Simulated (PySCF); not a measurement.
# C₂H₈B₃N₃O: a tour of settings, part 2 of 2

PySCF 2.14.0. Atoms count from 0.

## 6. Indirect couplings: wB97X/pcseg-1

The job: settings as JSON, then the geometry in Å.

```
{"job": {"kind": "j", "xc": "wB97X", "basis": "pcseg-1", "scf": {"level_shift": 0.1}}, "charge": 0, "multiplicity": 1}
C     -1.546219    -1.624708    -0.074263
B     -0.628529    -0.326237    -0.027888
N     -1.222131     0.956335    -0.035301
B     -0.502123     2.177212     0.004950
N      0.910268     2.070559     0.052377
B      1.600683     0.844705     0.064677
N      0.820150    -0.378854     0.024982
C      1.483658    -1.583841     0.040238
O      2.674167    -1.741833     0.104692
H     -1.399273    -2.259104     0.798167
H     -2.603337    -1.368926    -0.107449
H     -1.339846    -2.238940    -0.949175
H     -2.229578     1.003206    -0.071224
H     -1.047553     3.214371    -0.002245
H      1.454756     2.918870     0.078842
H      2.765988     0.799820     0.102402
H      0.801922    -2.450605    -0.013694
```

With the program's defaults for keys left out, this is: wB97X/pcseg-1 indirect spin-spin coupling, non-relativistic, gas phase.

The log of the run:

```text
final grid: 143200 points
cycle   1  E = -394.9348504132  dE =  2.006e+00  |g| = 9.320e-01  |ddm| = 4.008e+00
cycle   2  E = -394.9615840674  dE = -2.673e-02  |g| = 1.021e+00  |ddm| = 1.409e+00
cycle   3  E = -395.1417696232  dE = -1.802e-01  |g| = 1.067e-01  |ddm| = 6.170e-01
cycle   4  E = -395.1442043118  dE = -2.435e-03  |g| = 5.201e-02  |ddm| = 1.183e-01
cycle   5  E = -395.1448674590  dE = -6.631e-04  |g| = 7.049e-03  |ddm| = 5.400e-02
cycle   6  E = -395.1448955530  dE = -2.809e-05  |g| = 2.471e-03  |ddm| = 1.803e-02
cycle   7  E = -395.1448997020  dE = -4.149e-06  |g| = 1.016e-03  |ddm| = 6.759e-03
cycle   8  E = -395.1449005643  dE = -8.622e-07  |g| = 4.307e-04  |ddm| = 3.216e-03
cycle   9  E = -395.1449007166  dE = -1.524e-07  |g| = 1.896e-04  |ddm| = 1.255e-03
cycle  10  E = -395.1449007394  dE = -2.279e-08  |g| = 5.662e-05  |ddm| = 4.566e-04
cycle  11  E = -395.1449007422  dE = -2.764e-09  |g| = 1.681e-05  |ddm| = 1.633e-04
cycle  12  E = -395.1449007424  dE = -2.537e-10  |g| = 5.941e-06  |ddm| = 4.814e-05
level shift removed, Fock matrix diagonalised once more
converged SCF energy = -395.1449007424

Indirect spin-spin couplings (Hz)
  i      j    bonds     total        FC       PSO       DSO        SD
  0 C    1 B    1     66.183    66.575    -1.125     0.283     0.450
  0 C    3 B    3      2.347     2.306     0.092    -0.078     0.028
  0 C    5 B    3      1.131     1.100     0.073    -0.074     0.032
  0 C    9 H    1    112.754   110.780     1.333     0.641         -
  0 C   10 H    1    117.563   115.647     1.288     0.628         -
  0 C   11 H    1    112.647   110.671     1.336     0.641         -
  0 C   12 H    3      2.597     2.616    -0.111     0.092         -
  0 C   13 H    4      0.173     0.232     0.162    -0.221         -
  0 C   15 H    4      0.429     0.505     0.178    -0.254         -
  0 C   16 H    4      0.570     0.293    -0.164     0.441         -
  1 B    2 N    1    -32.314   -34.251     2.224    -0.133    -0.155
  1 B    3 B    2     -0.862    -0.923     0.097    -0.041     0.005
  1 B    4 N    3     -1.896    -1.753    -0.038    -0.010    -0.094
  1 B    5 B    2     -1.139    -1.022    -0.074     0.005    -0.048
  1 B    6 N    1    -30.462   -31.943     1.752    -0.159    -0.111
  1 B    7 C    2      3.092     3.220    -0.148     0.041    -0.021
  1 B    8 O    3     -1.375    -1.280     0.008     0.064    -0.167
  1 B    9 H    2     -3.119    -3.196    -0.058     0.021     0.114
  1 B   10 H    2     -2.919    -2.668    -0.269    -0.020     0.038
  1 B   11 H    2     -3.091    -3.170    -0.056     0.020     0.114
  1 B   12 H    2      1.598     2.779    -0.597    -0.509    -0.075
  1 B   13 H    3      2.661     2.838     0.294    -0.470    -0.001
  1 B   14 H    4     -0.556    -0.291     0.361    -0.602    -0.024
  1 B   15 H    3      1.742     1.945     0.236    -0.440     0.001
  1 B   16 H    3      1.839     1.930    -0.423     0.343    -0.012
  2 N    3 B    1    -30.402   -32.249     2.090    -0.114    -0.130
  2 N    5 B    3     -1.973    -1.834    -0.037    -0.008    -0.094
  2 N    9 H    3     -1.111    -1.176    -0.025     0.090         -
  2 N   10 H    3     -1.714    -1.762     0.107    -0.058         -
  2 N   11 H    3     -1.102    -1.167    -0.025     0.090         -
  2 N   12 H    1    -72.254   -69.467    -2.399    -0.388         -
  2 N   13 H    2     -3.294    -3.650     0.294     0.061         -
  2 N   14 H    3     -3.113    -3.290    -0.046     0.224         -
  2 N   15 H    4      0.225     0.164    -0.061     0.122         -
  3 B    4 N    1    -30.453   -32.289     2.077    -0.111    -0.129
  3 B    5 B    2     -1.017    -1.097     0.126    -0.061     0.015
  3 B    6 N    3     -1.813    -1.699    -0.026    -0.012    -0.075
  3 B    7 C    4     -0.266    -0.214     0.031    -0.076    -0.007
  3 B    8 O    5     -0.171    -0.149    -0.008     0.043    -0.057
  3 B   10 H    4      0.252     0.297     0.197    -0.266     0.024
  3 B   12 H    2      1.330     2.479    -0.466    -0.628    -0.055
  3 B   13 H    1    135.683   135.216    -1.187     1.064     0.591
  3 B   14 H    2      1.687     2.835    -0.424    -0.672    -0.053
  3 B   15 H    3      3.032     3.246     0.300    -0.510    -0.003
  4 N    5 B    1    -31.410   -33.495     2.353    -0.115    -0.154
  4 N   12 H    3     -3.163    -3.343    -0.042     0.222         -
  4 N   13 H    2     -3.199    -3.553     0.286     0.069         -
  4 N   14 H    1    -72.965   -70.256    -2.350    -0.360         -
  4 N   15 H    2     -3.135    -3.510     0.321     0.054         -
  4 N   16 H    4     -0.275    -0.316    -0.087     0.127         -
  5 B    6 N    1    -28.473   -29.986     1.769    -0.147    -0.109
  5 B    7 C    2      0.082     0.023     0.046     0.014    -0.002
  5 B    8 O    3     -3.325    -3.023    -0.092    -0.013    -0.197
  5 B    9 H    4     -0.301    -0.201     0.173    -0.282     0.009
  5 B   10 H    4      0.237     0.384     0.214    -0.359    -0.002
  5 B   11 H    4     -0.302    -0.202     0.173    -0.282     0.009
  5 B   12 H    4     -0.453    -0.170     0.374    -0.633    -0.024
  5 B   13 H    3      2.542     2.748     0.311    -0.515    -0.001
  5 B   14 H    2      2.360     3.637    -0.564    -0.641    -0.072
  5 B   15 H    1    143.424   142.752    -1.237     1.203     0.706
  5 B   16 H    3      3.870     4.107     0.383    -0.602    -0.018
  6 N    9 H    3     -0.077    -0.123     0.064    -0.018         -
  6 N   10 H    3     -0.989    -1.082    -0.022     0.114         -
  6 N   11 H    3     -0.067    -0.114     0.065    -0.017         -
  6 N   12 H    3     -2.624    -2.783    -0.028     0.187         -
  6 N   13 H    4      0.240     0.180    -0.043     0.103         -
  6 N   14 H    3     -2.732    -2.883    -0.037     0.188         -
  6 N   15 H    2     -1.747    -2.049     0.309    -0.007         -
  6 N   16 H    2    -12.500   -12.888     0.359     0.029         -
  7 C    9 H    4      0.711     0.649    -0.190     0.252         -
  7 C   10 H    4      2.520     2.614     0.123    -0.217         -
  7 C   11 H    4      0.731     0.674    -0.191     0.248         -
  7 C   12 H    4      0.686     0.808     0.203    -0.325         -
  7 C   14 H    4      0.234     0.360     0.218    -0.344         -
  7 C   15 H    3      1.971     2.253    -0.324     0.042         -
  7 C   16 H    1    173.326   172.884    -0.842     1.284         -
  8 O   15 H    4     -1.306    -1.325     0.165    -0.146         -
  8 O   16 H    2     -4.354    -6.707     2.002     0.351         -
  9 H   10 H    2    -10.004    -9.581     2.028    -2.451         -
  9 H   11 H    2    -11.681   -11.327     2.041    -2.395         -
  9 H   12 H    4     -0.569    -0.264     0.600    -0.904         -
  9 H   13 H    5     -0.305     0.027     0.604    -0.936         -
  9 H   14 H    6     -0.480    -0.071     0.769    -1.178         -
  9 H   15 H    5     -0.319    -0.012     0.565    -0.871         -
  9 H   16 H    5      0.521    -0.267    -1.449     2.237         -
 10 H   11 H    2    -10.005    -9.583     2.027    -2.449         -
 10 H   12 H    4      0.504    -0.157    -1.361     2.022         -
 10 H   14 H    6     -0.400     0.011     0.781    -1.192         -
 10 H   15 H    5     -0.225     0.173     0.726    -1.125         -
 10 H   16 H    5     -0.406    -0.170     0.670    -0.906         -
 11 H   12 H    4     -0.569    -0.266     0.597    -0.899         -
 11 H   13 H    5     -0.307     0.026     0.604    -0.936         -
 11 H   14 H    6     -0.480    -0.071     0.769    -1.177         -
 11 H   15 H    5     -0.319    -0.013     0.563    -0.868         -
 11 H   16 H    5      0.497    -0.301    -1.472     2.270         -
 12 H   13 H    3      3.746     3.937     0.095    -0.287         -
 12 H   14 H    4      0.474     1.293     1.483    -2.302         -
 12 H   15 H    5     -0.602     0.038     1.120    -1.760         -
 12 H   16 H    5     -0.377    -0.038     0.689    -1.027         -
 13 H   14 H    3      3.598     3.823     0.171    -0.396         -
 13 H   16 H    6     -0.370    -0.007     0.653    -1.015         -
 14 H   15 H    3      4.470     4.646     0.042    -0.218         -
 15 H   16 H    4     -0.969    -0.298     1.094    -1.765         -
```

Run time: 53 s. Hardware: 1 thread of Arm Neoverse V2, shared host; peak memory 0.95 GiB.

This basis has no tight s functions, so the Fermi-contact terms are rough.

Couplings of 1 Hz or more, nine at most for each number of bonds, with means over like pairs (isotopes 11B, 13C, 1H, 15N, 17O):

| pair | bonds | J (Hz) | Fermi contact (Hz) | dihedral (°) |
| --- | --- | --- | --- | --- |
| C7–H16 | 1 | 173.3 | 172.9 | – |
| B5–H15 | 1 | 143.4 | 142.8 | – |
| B3–H13 | 1 | 135.7 | 135.2 | – |
| C0–H9 | 1 | 114.3 | 112.4 | – |
| N4–H14 | 1 | -73.0 | -70.3 | – |
| N2–H12 | 1 | -72.3 | -69.5 | – |
| C0–B1 | 1 | 66.2 | 66.6 | – |
| B1–N2 | 1 | -32.3 | -34.3 | – |
| N4–B5 | 1 | -31.4 | -33.5 | – |
| N6–H16 | 2 | -12.5 | -12.9 | – |
| H9–H10 | 2 | -10.6 | -10.2 | – |
| O8–H16 | 2 | -4.4 | -6.7 | – |
| N2–H13 | 2 | -3.3 | -3.6 | – |
| N4–H13 | 2 | -3.2 | -3.6 | – |
| N4–H15 | 2 | -3.1 | -3.5 | – |
| B1–C7 | 2 | 3.1 | 3.2 | – |
| B1–H9 | 2 | -3.0 | -3.0 | – |
| B5–H14 | 2 | 2.4 | 3.6 | – |
| H14–H15 | 3 | 4.5 | 4.6 | 0 |
| B5–H16 | 3 | 3.9 | 4.1 | -179 |
| H12–H13 | 3 | 3.7 | 3.9 | 0 |
| H13–H14 | 3 | 3.6 | 3.8 | 0 |
| B5–O8 | 3 | -3.3 | -3.0 | 1 |
| N4–H12 | 3 | -3.2 | -3.3 | -180 |
| N2–H14 | 3 | -3.1 | -3.3 | 180 |
| B3–H15 | 3 | 3.0 | 3.2 | 180 |
| N6–H14 | 3 | -2.7 | -2.9 | -180 |
| C7–H9 | 4 | 1.3 | 1.3 | – |
| O8–H15 | 4 | -1.3 | -1.3 | – |

The spin-dipole term was solved for some atoms only; pairs without it lack that part.

The response was solved for the nuclei of B, H alone, so couplings that need other nuclei can be missing.

Quadrupole couplings from the field gradients of the same density:

| atom | isotope | eQq/h (MHz) | η |
| --- | --- | --- | --- |
| O8 | 17O | 10.9 | 0.20 |
| B5 | 11B | 3.757 | 0.31 |
| B1 | 11B | 3.622 | 0.25 |
| B3 | 11B | 3.613 | 0.18 |
| N2 | 14N | 1.990 | 0.61 |
| N4 | 14N | 1.895 | 0.56 |
| N6 | 14N | 1.758 | 0.40 |

Shifts (PBE0/pcSseg-1, scaled to CDCl3 for protons on carbon, raw for the others) and these couplings together give the proton spectrum at 600 MHz below. Couplings to quadrupolar nuclei are left out.

¹H NMR δ 8.71 (s, 1H), 6.21 (br s, 1H), 5.81 (br s, 1H), 5.63 (br, 1H), 4.72 (br, 1H), 0.72 (s, 3H).

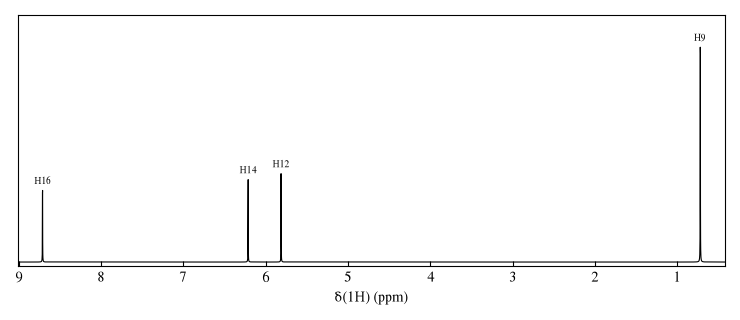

Simulated proton spectrum at 600 MHz, by exact diagonalisation of each spin system; lines 1.2 Hz wide, exchangeable protons uncoupled, protons on B, Al or Ga left out.

## 7. Side by side: electronic excitations

Excitations and ground-state properties, with basis size and wall time:

| run | lowest singlet (eV) | brightest (eV) | f | gap (eV) | α (Å³) | μ (D) | functions | time |
| --- | --- | --- | --- | --- | --- | --- | --- | --- |
| PBE0/def2-SVPD | 4.75 | 6.59 | 0.234 | 6.67 | 12.70 | 4.03 | 247 | 48 s |
| revPBE/ANO-RCC-VDZP | 4.18 | 4.18 | 0.000 | 4.06 | 12.09 | 3.85 | 166 | 2 min |

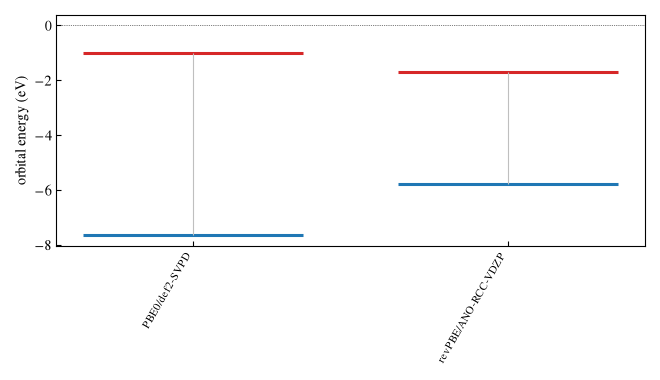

HOMO (blue) and LUMO (red) run by run.

## 8. What came out

The summary covers parts 1 to 2.

| quantity | value |
| --- | --- |
| ¹³C shifts against TMS (PBE0/pcSseg-1) | 173.7, 2.3 ppm |
| ¹H shifts against TMS (PBE0/pcSseg-1, means over atoms taken as alike) | 9.12, 6.21, 5.81, 5.63, 4.72, 0.66 ppm |
| ¹¹B shifts against BF3·OEt2 (PBE0/pcSseg-1) | 34.1, 27.9, 27.3 ppm |
| ¹⁵N shifts against NH3 (PBE0/pcSseg-1) | 200.4, 150.3, 147.3 ppm |
| ¹⁷O shifts against H2O (PBE0/pcSseg-1) | 519.7 ppm |
| lowest singlet (PBE0/def2-SVPD) | 4.75 eV (261 nm), f = 0.001 |
| brightest single state of those computed | state 3, 6.59 eV, f = 0.234 |
| lowest triplet | 4.24 eV |
| largest coupling of the table (wB97X/pcseg-1) | ¹J(C,H) C7–H16, 173.3 Hz |
| range of the lowest singlet | 4.18 to 4.75 eV |
| property runs in this session | 5, of which 1 failed and 0 gave unsound results |

Single values in the summary come from the first run of each kind that ended normally (PBE0/pcSseg-1; PBE0/def2-SVPD; wB97X/pcseg-1), which need not be the best level. C7 (amide carbonyl carbon) lies farthest downfield among carbon, at 173.7 ppm; it is a carbonyl in resonance with an O or N lone pair, the region of acids, esters and amides. At PBE0/pcSseg-1: The widest tensor belongs to O8: span 933 ppm, with a paramagnetic part of -582 ppm. The first singlet state (HOMO→LUMO 0.89, HOMO→LUMO+4 0.10) lies at 4.75 eV and is dark; of the 6 states computed, the strongest absorption comes from state 3 at 6.59 eV. The lowest triplet lies 0.51 eV below the lowest singlet (triplets in Tamm-Dancoff, singlets in full TDDFT). In the run at wB97X/pcseg-1, the largest coupling of the table is C7–H16, 173.3 Hz, of which the Fermi-contact term gives 172.9 Hz. Couplings across rotatable bonds belong to this one conformer; where others are populated, the observed values are averages. The lowest singlet runs from 4.18 eV (revPBE/ANO-RCC-VDZP) to 4.75 eV (PBE0/def2-SVPD), while the orbital gap spans 4.06 to 6.67 eV. The lowest state need not be the same one in every run. The runs solved for a few states only, so the brightest column depends on that window. Couplings from bases without tight functions are rough.
